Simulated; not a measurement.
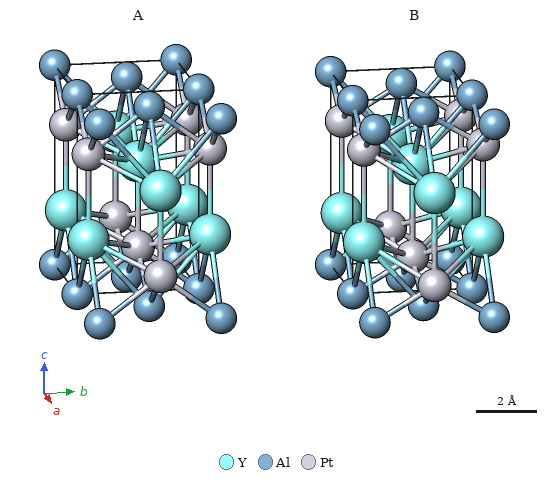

Two geometries of crystalline YAlPt (built on the RbLiS type) (coarse preliminary run), drawn at one scale. One is the start of a relaxation, the other its converged end. The picture is a ball-and-stick view of the cell of the calculation, repeated 2 × 1 × 1 with one cell outlined, seen slightly off an axis.

Method: DFT PBE, scalar-relativistic, plane waves, PAW. (plane-wave cutoff 420 eV; k-point mesh 4 × 4 × 4; occupations gaussian; smearing width 0.1 eV; no spin polarisation; cell and atoms relaxed; force threshold 0.04 eV/Å; at most 70 steps)

Q: Which of the two is the end point?

A: Structure A is the relaxed one. Case: RbLiS type (P4/nmm, No. 129). The largest moves relative to the cell, 0.31 Å, are those of Pt atoms. Largest moves by element: Pt 0.31 Å, Y 0.03 Å. Al stays in place. The volume changes by +7.3 %, with a = b 4.109 → 4.186 Å (+1.9 %), c 6.738 → 6.964 Å (+3.4 %). Some distances before and after: Pt–Y 3.219 → 2.988 Å, Al–Pt 2.385 → 2.611 Å, Al–Y 3.089 → 3.196 Å, Y–Y 3.599 → 3.649 Å. The space group stays P4/nmm (No. 129). Over 5 accepted moves (6 points after the start) the energy falls by 1.385 eV per cell of the calculation. Largest force component: 3.6 eV/Å at the start, 0.0076 eV/Å at the end. The pressure goes from 16.67 to 0.00 GPa. At 1 point the geometry stayed and the basis and grid were re-selected for the new cell (energy shift of 2.3 meV per cell of the calculation at most each time). The run took 42 s on 1 thread of Arm Neoverse V1 (shared host), peak memory 0.41 GiB.

Limits of the set-up: the k-point mesh is coarse for a cell with partly filled bands.
